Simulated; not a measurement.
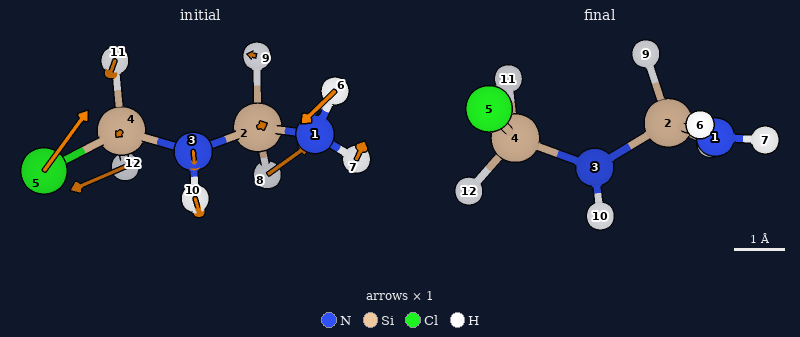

The structure of Si2N2H7Cl before (left) and after (right) a relaxation, at one scale. The orange arrows give the displacements, at their true length.

Style: ball-and-stick. Shown at a tilt.

The run was meant to prepare an end point of a later path (inversion) calculation, from a guessed geometry; whether the relaxed structure still is that end point isn't judged here.

Computed with RKS B3LYP-D4/def2-mTZVP. Settings: no spin polarisation; force threshold 0.015 eV/Å; at most 40 steps.

What changed between the two?

The largest move after the best rigid fit is that of Cl5, 1.79 Å. Largest moves by element: Cl 1.79 Å, H 1.52 Å, N 1.04 Å, Si 0.27 Å. Near-neighbour distances that change, for instance: Si2–Si4 2.765 → 3.119 Å, Si4–Cl5 2.021 → 2.100 Å, N1–Si2 1.648 → 1.720 Å, Si2–N3 1.673 → 1.744 Å. Among the angles between lasting bonds that change: Si2–N3–Si4 109.2° → 128.7°, N1–Si2–N3 97.7° → 110.5°, Si2–N1–H7 109.0° → 121.2°. The energy falls by 148.5 kJ/mol in 17 geometry steps. The largest force component goes from 3.6 to 0.012 eV/Å. The run took 76 s on 2 threads of Arm Neoverse V2, on a shared host, peak memory 0.3 GiB.
